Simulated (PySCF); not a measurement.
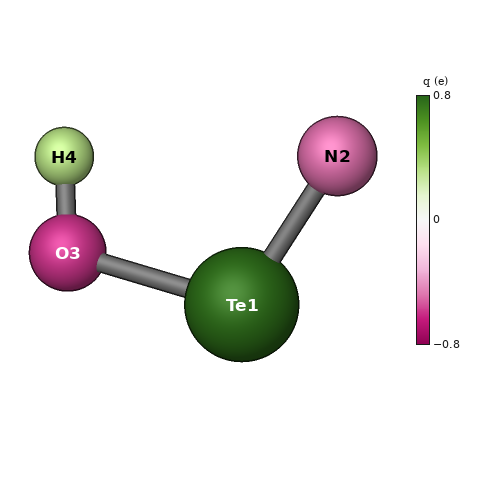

Atoms are coloured by their Mulliken charges. The geometry was computed by an optimisation with PBE0/def2-TZVP with core potentials. Method: RKS-based PBE0, Te def2-TZVP with ECP28, N def2-TZVP, O def2-TZVP, H def2-TZVP; scalar-relativistic core potentials; density fitting (PySCF 2.14.0).

### Which atom carries the highest charge (most positive or least negative)?

Te1 (0.76 e).

### And the lowest?

O3 (−0.59 e).

Give the Mulliken charges atom by atom.

| atom | value (e) |
| --- | --- |
| Te1 | 0.76 |
| N2 | −0.49 |
| O3 | −0.59 |
| H4 | 0.32 |

Mulliken values depend strongly on the basis set and can even reverse the polarity of a bond.

Run time: the PySCF run behind this (4 atoms in its input) needed 2 min of wall time on 2 threads of Intel Xeon Platinum 8375C (Ice Lake). The host was shared, so the time is rough.
